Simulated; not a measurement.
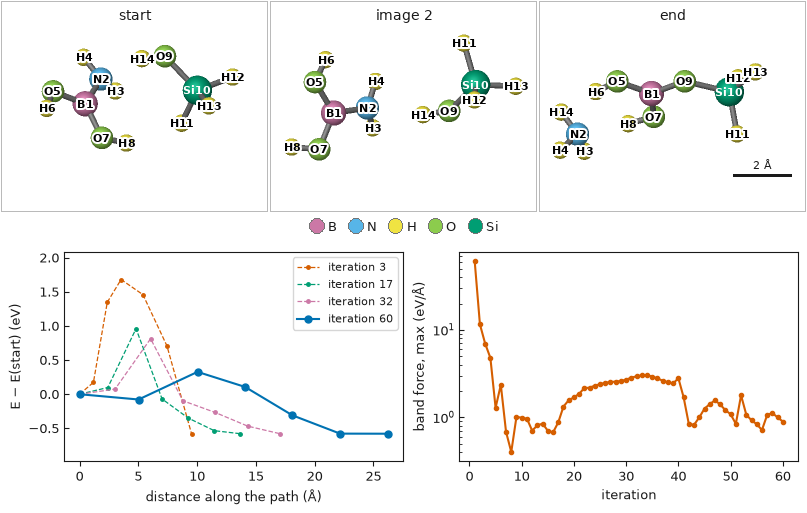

A nudged-elastic-band calculation for BSiNH8O3. Images are numbered from 0 (start) to 6 (end). The plot follows the band through its iterations. Style: ball-and-stick. Shown from a free direction.

The calculation used RKS CAM-B3LYP-D4/6-31G*. Run with 5 movable images; climbing image; force threshold 0.05 eV/Å; iteration limit 60; starting path through a guess of the saddle point.

Q: Judge this run.

A: The result isn't final. The band hadn't converged when the run stopped after 60 iterations. The largest component of the band force went from 61 to 0.89 eV/Å. The barrier read from it is provisional: over the last two iterations the highest image moved from 0.26 eV to 0.33 eV. The first iteration put the highest image at 19.26 eV. Relative to the start the highest point is image 2 at +0.33 eV and the end lies at −0.58 eV, but the profile dips to −0.08 eV at image 1 on the way, so there may be an intermediate minimum, or an end is no minimum.

The CAM-B3LYP-D4/6-31G* path search behind this (14 atoms in its input) lasted 10 min of wall time on 4 threads of Arm Neoverse V1, with a peak memory of 0.33 GiB. The host was shared, and the program was a development build.
